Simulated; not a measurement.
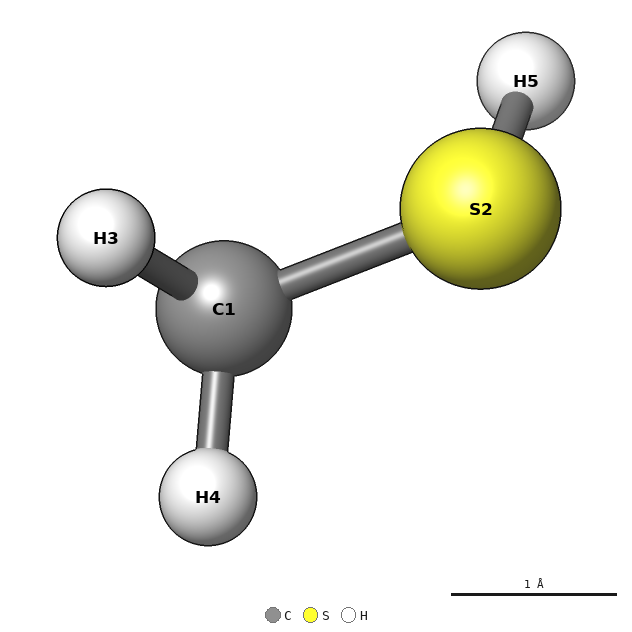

Source: calculation with the program.

The atoms are numbered. State: charge −1, singlet. Geometry: atoms displaced at random (about 0.07 Å) from a stationary point of GFN2-xTB.

Q: Describe the coordination of atom 2.

A: S2 has 2 neighbours (C1 at 1.72, H5 at 1.48 Å); the arrangement is bent.

Q: What is the geometry at C1?

A: C1 has 3 neighbours (S2 at 1.72, H3 at 1.22, H4 at 1.16 Å); the arrangement is trigonal pyramidal.

Run time: the CCSD(T)/def2-TZVPPD run behind this (5 atoms in its input) took 22 s of wall time on 4 threads (processor not recorded). The program was a development build.
